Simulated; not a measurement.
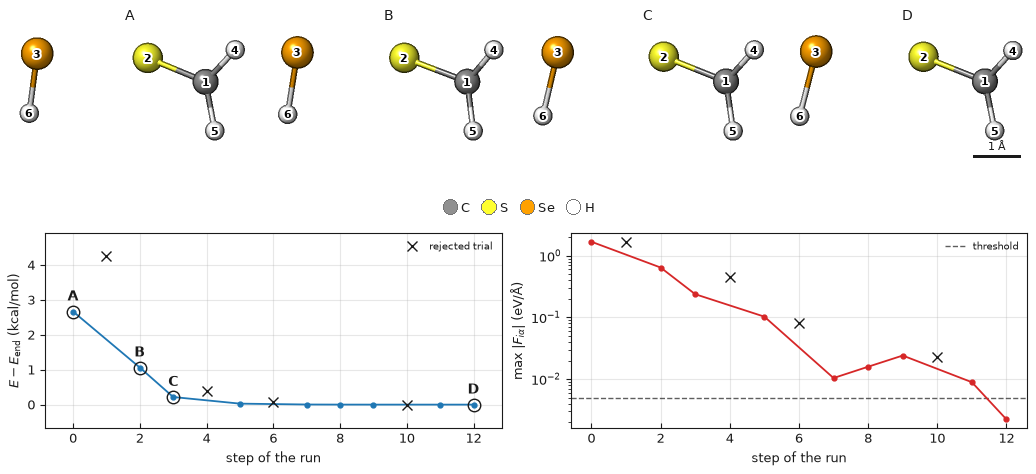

Frames of a relaxation of CH$_{3}$SSe (charge −1), marked on the history of the run. The picture is a ball-and-stick view, seen face on.

Method: RKS PBE0-D4/def2-TZVPD. (force threshold 0.005 eV/Å; at most 200 steps)

### Describe the path.

After 8 accepted moves (12 points after the start) the energy has fallen by 2.67 kcal/mol. Largest force component: 1.7 eV/Å at the start, 0.0022 eV/Å at the end. The line search rejected the trial steps at points 1, 4, 6, 10 of the run. H6 moves most after the best rigid fit: 0.19 Å. Largest moves by element: H 0.19 Å, Se 0.15 Å, S 0.08 Å, C 0.06 Å. Some distances before and after: S2–Se3 2.885 → 2.715 Å, Se3–H6 1.402 → 1.471 Å, C1–S2 1.617 → 1.628 Å, C1–H4 1.081 → 1.090 Å. Cost: 46 s on 2 threads of Arm Neoverse V2, with other jobs on the host. From step 0 to 2: C1 moves most (0.10 Å), energy −1.61 kcal/mol. From step 2 to 3: H6 moves most (0.10 Å), energy −0.84 kcal/mol. From step 3 to 12: H atoms move most (0.08 Å), energy −0.22 kcal/mol.
